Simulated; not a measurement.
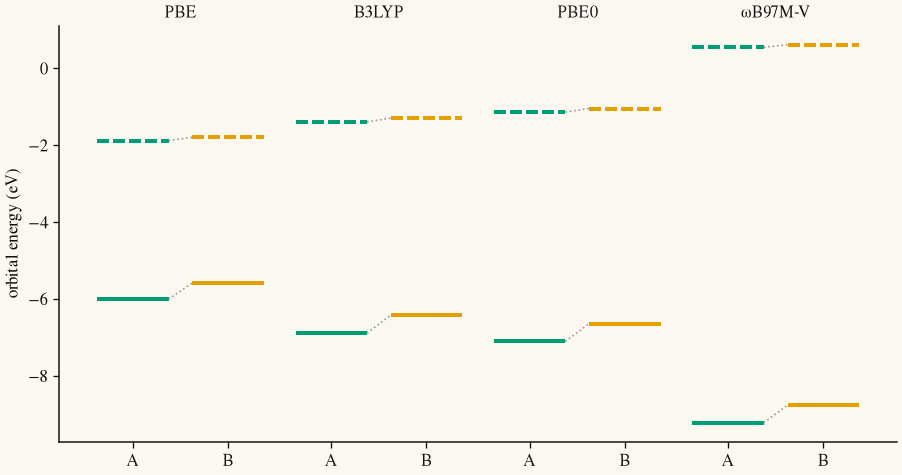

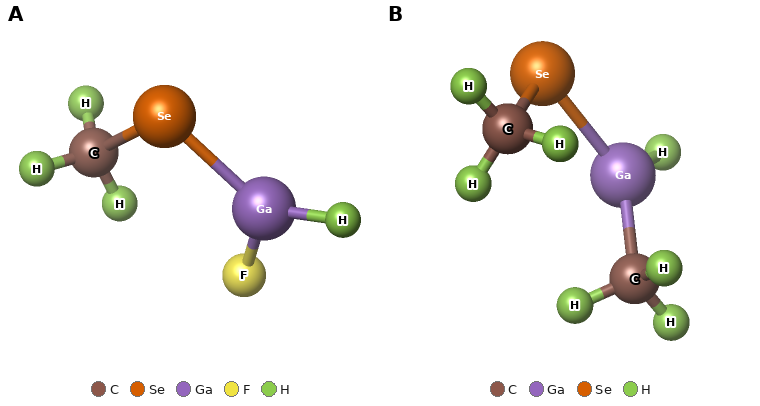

One change: A, CH₄FGaSe (SMILES C[Se][GaH][F]), becomes B, C₂H₇GaSe (SMILES [CH3][GaH][Se]C). F on Ga is replaced by CH₃. HOMO (solid) and LUMO (dashed) computed in def2-TZVPP at PBE0-D4/def2-TZVP geometries, both minima by their frequencies, gas phase. Empty levels above zero depend strongly on the basis.

Question: What does the change do to HOMO and LUMO?

Answer: PBE: the HOMO rises by 0.43 eV, the LUMO rises by 0.09 eV, and the separation goes from 4.13 to 3.79 eV. B3LYP: the HOMO rises by 0.46 eV, the LUMO rises by 0.11 eV, and the separation goes from 5.49 to 5.13 eV. PBE0: the HOMO rises by 0.47 eV, the LUMO rises by 0.09 eV, and the separation goes from 5.97 to 5.59 eV. ωB97M-V: the HOMO rises by 0.46 eV, the LUMO rises by 0.07 eV, and the separation goes from 9.77 to 9.37 eV.

Question: Do the functionals agree on the effect?

Answer: They agree on the direction for both levels; the HOMO shift lies between 0.43 and 0.47 eV and the LUMO shift between 0.07 and 0.11 eV, while the separations themselves differ by up to 5.6 eV between functionals.

Known limits of this run: one conformer of each flexible molecule.
